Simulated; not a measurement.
# CClCuO: what the fields show

```json
{"atom": "C", "x (Å)": "0.0000", "y (Å)": "0.0000", "z (Å)": "-2.3465"}
{"atom": "Cl", "x (Å)": "0.0000", "y (Å)": "0.0000", "z (Å)": "2.8173"}
{"atom": "Cu", "x (Å)": "0.0000", "y (Å)": "0.0000", "z (Å)": "0.7385"}
{"atom": "O", "x (Å)": "0.0000", "y (Å)": "0.0000", "z (Å)": "-1.2093"}
```

Geometry: PBE0-D3(BJ)/def2-SVP.

These are results of isolated molecule in a Gaussian basis; Kohn-Sham density functional theory, functional PBE0, not measurements.

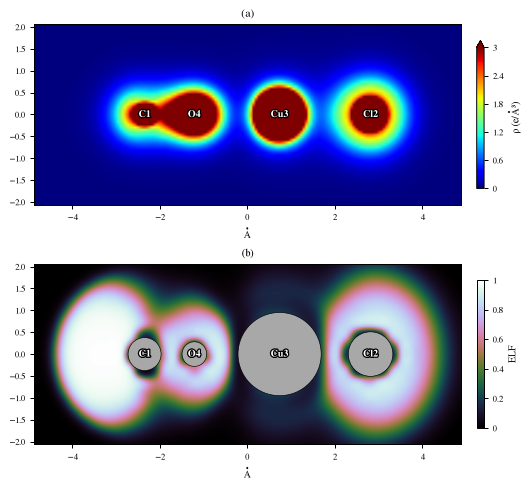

Figure 1. (a) electron density; (b) electron localisation function on a plane that holds the molecular axis. Grey discs cover the atomic cores in the ELF map.

What does the map show?

The plane passes through C, Cl, Cu and O nuclei. C–O (1.14 Å): ρ at the midpoint is about 4.1 e/Å³; the ELF peaks at about 0.85 between the atoms: a short, multiple covalent bond. Cu–O (1.95 Å): the density is about 0.51 e/Å³ at the midpoint; the ELF peaks at about 0.90 in the valence shell of O, 0.6 Å from its nucleus, and is about 0.10 at the midpoint. Cu–Cl (2.08 Å): ρ at the midpoint is about 0.75 e/Å³; the ELF peaks at about 0.85 in the valence shell of Cl, 0.8 Å from its nucleus, and is about 0.45 at the midpoint. The ELF also peaks beside C1, away from the bonds: lone-pair regions.

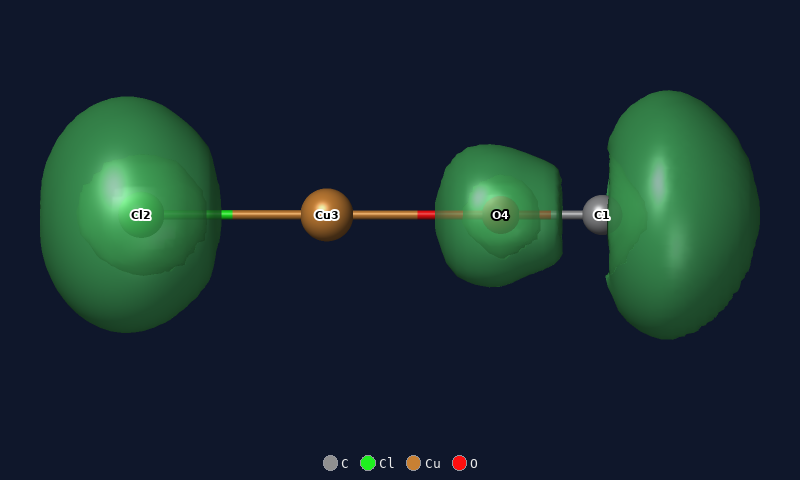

Figure 2. Isosurface of the electron localisation function at 0.75 (green), seen from one side. Only the valence region is drawn (cores and ρ < 0.01 e/Å³ removed).

Identify the bonds, lone pairs and shells in this picture.

At this value the surface marks out one region on O in which the atom's valence shell and bonds are merged, one lobe on C, pointing away from the bonds (lone pairs) and one region wrapped around Cl (its valence shell).

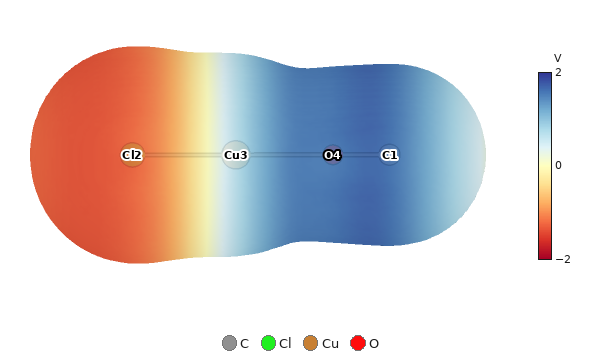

Figure 3. The electrostatic potential painted on the density surface at 0.001 e/bohr³, seen across its widest extent; the colour scale runs from red (negative) to blue (positive).

Where is the surface potential most negative and most positive?

The most negative region (about −1.4 V) lies over Cl2, the most positive (about +1.7 V) over C1.

Timing: the run behind this (4 atoms in its input) took 26 s of wall time on one thread of AMD EPYC (Zen 3). Command: `dft run input.yaml --threads 1 --pin off --max-ram 2610MiB --events-out events.jsonl --progress --plain --runs-dir runs`. The host was shared, and the program was a development build.
